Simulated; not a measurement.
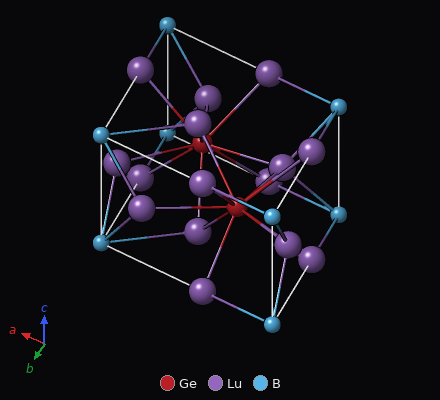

The structure; the drawing may span several cells.

Structure (in its standard cell), coordinates from a relaxation with the program, DFT, PAW plane waves, pbe; the starting structure was generated, so it need not be a known form of this composition:

```yaml
crystal:
  lattice:
    - [7.73734, 0.00000, 0.00000]
    - [-3.86867, 6.70073, 0.00000]
    - [0.00000, 0.00000, 3.84272]
  atoms:
    - { symbol: Ge, position: [0.66667, 0.33333, 0.50000] }
    - { symbol: Ge, position: [0.33333, 0.66667, 0.50000] }
    - { symbol: Lu, position: [0.00000, 0.40740, 0.00000] }
    - { symbol: Lu, position: [0.40740, 0.00000, 0.00000] }
    - { symbol: Lu, position: [0.59260, 0.59260, 0.00000] }
    - { symbol: Lu, position: [0.00000, 0.76348, 0.50000] }
    - { symbol: Lu, position: [0.76348, 0.00000, 0.50000] }
    - { symbol: Lu, position: [0.23652, 0.23652, 0.50000] }
    - { symbol: B, position: [0.00000, 0.00000, 0.00000] }
```

### Predict the [100] zone-axis pattern (200 kV, kinematic, B = 0.5 Å²).

The spots form a rectangular net whose two shortest vectors correspond to d = 6.70 Å and 3.84 Å, 90.0° apart. They are 0 1 0 (itself too weak to see) and 0 0 1. The pattern has symmetry 2mm. Reflections such as 0 1 0, 0 3 -1, 0 3 1 are allowed by the space group alone, but for these atoms absent or too weak to see.

Strongest reflections with d > 1.38 Å, one of each family (|F|² from tabulated Gaussian fits of the electron scattering factors, times a small damping for the curvature of the Ewald sphere):

| hkl | d (Å) | I (strongest = 100) |
| --- | --- | --- |
| 0 0 2 | 1.921 | 100 |
| 0 2 1 | 2.525 | 37 |
| 0 3 0 | 2.234 | 25 |
| 0 3 2 | 1.457 | 10 |
| 0 4 1 | 1.536 | 8 |
| 0 4 0 | 1.675 | 7 |

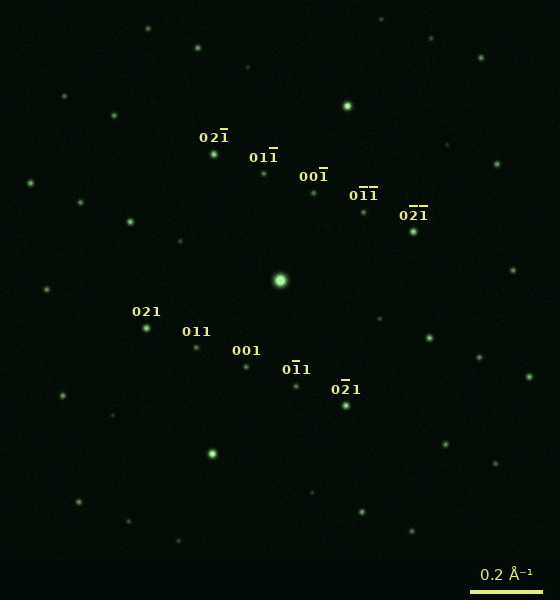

Calculated pattern, seen from the source side with [100] pointing towards the source.

The run behind this (9 atoms in its input) took 10 min (wall time) on 2 threads of AMD EPYC 7R43 (Zen 3), with a peak memory of 1.1 GiB. Launch command: `dft run input.yaml --threads 2 --pin off --max-ram 2560MiB --backend cpu --events-out ev --progress --plain --runs-dir out`. The host was shared with other jobs. The program was a development build.
